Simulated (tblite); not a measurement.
# C12H22: frequency calculation

- system: C12H22, SMILES C1CCC(C2CCCCC2)CC1
- method: GFN2-xTB harmonic vibrations, gas phase (tblite 0.8.0)

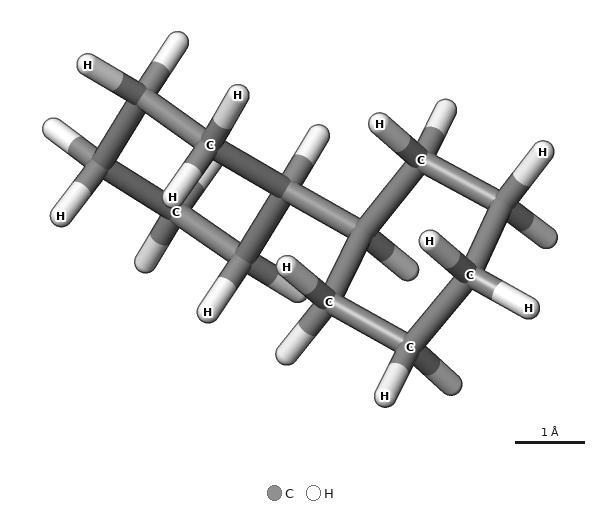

The structure (stick view, seen at a tilt).

**Input**
```
{"job": {"kind": "ir", "xc": "GFN2-xTB", "basis": "xTB"}, "charge": 0, "multiplicity": 1}
C      3.563190     0.103683     0.414122
C      2.789868    -1.209803     0.360311
C      1.299162    -0.962911     0.578209
C      0.758332    -0.011994    -0.490774
C     -0.765998     0.203902    -0.435074
C     -1.288134     0.654872     0.929942
C     -2.781158     0.963241     0.849321
C     -3.557950    -0.267343     0.392812
C     -3.031396    -0.758820    -0.951793
C     -1.534957    -1.046981    -0.869334
C      1.524072     1.311386    -0.408010
C      3.018170     1.083772    -0.619814
H      4.624641    -0.079777     0.232743
H      3.465251     0.538854     1.411426
H      3.166873    -1.894543     1.123433
H      2.941536    -1.679928    -0.614476
H      1.154438    -0.525640     1.567643
H      0.765590    -1.914121     0.544186
H      0.976398    -0.455644    -1.470858
H     -0.997517     0.997155    -1.157671
H     -0.752848     1.544276     1.266149
H     -1.130163    -0.136438     1.664718
H     -3.144952     1.290632     1.825865
H     -2.945657     1.779568     0.141765
H     -4.621580    -0.031210     0.313281
H     -3.446103    -1.059804     1.136628
H     -3.566496    -1.662450    -1.252945
H     -3.211365     0.005436    -1.711737
H     -1.171179    -1.387485    -1.841784
H     -1.368207    -1.850553    -0.149748
H      1.370299     1.766011     0.572443
H      1.147541     2.006120    -1.162588
H      3.551713     2.034362    -0.548332
H      3.185140     0.681763    -1.622017
```

The first line tells a small driver script what to run in tblite; the rest is the geometry in Å.

Launch command:
```bash
OMP_NUM_THREADS=2 python <driver script> task.json out
```

**The program's output**
```
mode    cm-1     km/mol
  1      56.6      0.00
  2      96.1      0.04
  3      96.2      0.03
  4     200.3      0.22
  5     218.5      0.01
  6     238.7      0.21
  7     242.6      0.12
  8     272.5      0.02
  9     339.6      0.03
 10     350.2      0.07
 11     425.9      0.14
 12     428.1      0.18
 13     439.2      0.16
 14     463.1      0.41
 15     502.5      1.66
 16     523.3      2.17
 17     665.5      0.21
 18     816.3      0.42
 19     823.0      0.04
 20     825.5      0.00
 21     855.6      0.36
 22     899.6      0.07
 23     900.6      6.50
 24     912.9      0.22
 25     929.0      7.11
 26     933.1      3.06
 27     945.7      0.17
 28     970.7      1.38
 29     975.2      0.25
 30     979.9      3.67
 31     996.4      6.79
 32    1065.9      0.25
 33    1067.4      0.13
 34    1079.4      0.04
 35    1092.2      0.36
 36    1098.5      0.08
 37    1100.3      0.07
 38    1127.8      0.61
 39    1142.6      0.01
 40    1142.9      0.02
 41    1162.1      0.23
 42    1162.6      0.57
 43    1192.2      0.58
 44    1202.1      0.02
 45    1237.4      0.07
 46    1242.1      0.04
 47    1249.5      1.13
 48    1255.0      0.96
 49    1255.2      0.02
 50    1260.0      0.80
 51    1289.9      0.81
 52    1290.6      0.13
 53    1318.0      0.76
 54    1321.1      0.03
 55    1340.9      1.94
 56    1342.2      1.17
 57    1348.4      1.11
 58    1353.3      0.06
 59    1356.3      0.46
 60    1356.8      6.03
 61    1362.8      0.60
 62    1363.2      0.85
 63    1372.1      0.02
 64    1380.6      1.76
 65    1479.8      0.01
 66    1485.9      0.02
 67    1487.4      0.00
 68    1489.6      0.18
 69    1492.0      0.09
 70    1492.7      0.60
 71    1495.0      0.03
 72    1497.4      0.55
 73    1505.8      0.00
 74    1509.8      0.02
 75    2900.7     31.20
 76    2905.1     45.52
 77    2958.0     24.38
 78    2958.3     10.41
 79    2958.8     36.78
 80    2959.1     29.70
 81    2962.2     17.53
 82    2963.2     14.92
 83    2965.7     17.50
 84    2966.2     22.89
 85    2972.9     12.95
 86    2973.2     17.59
 87    2977.8     60.29
 88    2978.5     99.19
 89    2979.2     31.34
 90    2981.7     94.12
 91    2982.2    106.11
 92    2983.6     21.79
 93    2984.0     24.74
 94    2987.4     47.89
 95    2991.0    256.94
 96    2994.1    214.37
```

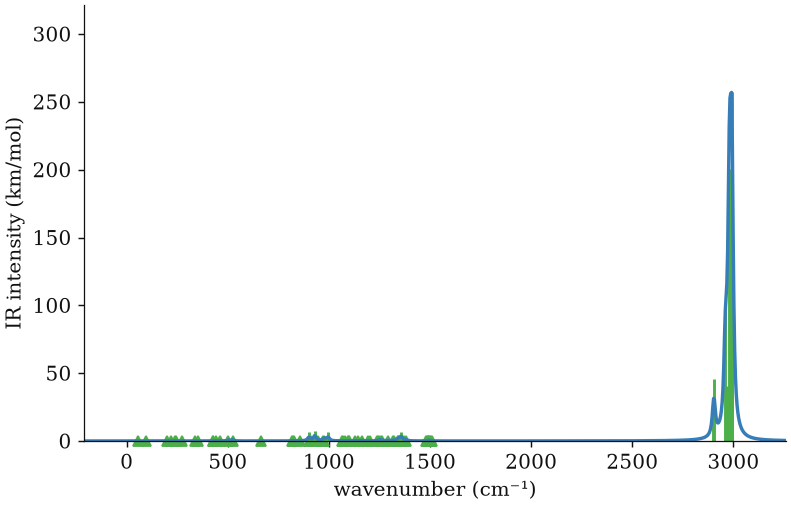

Harmonic infrared spectrum, unscaled: sticks (degenerate modes added up, dark ones marked on the axis) with a Lorentzian envelope of 16 cm⁻¹ full width, scaled to the tallest stick. 96 modes from 57 to 2994 cm⁻¹, none imaginary. The strongest line is at 2991 cm⁻¹ (257 km/mol).

**Results in brief**

| quantity | value |
| --- | --- |
| outcome | converged |
| total energy | −1005.9379 eV |
| zero-point energy | 199.3850 kcal/mol |
| hardware | 2 CPU threads, shared host |
| wall time | 3.5 s (CPU time 6.9 s) |
| peak memory | 0.19 GiB |

Hardware: 2 threads of Intel Xeon Platinum 8259CL. The machine was shared with other jobs.
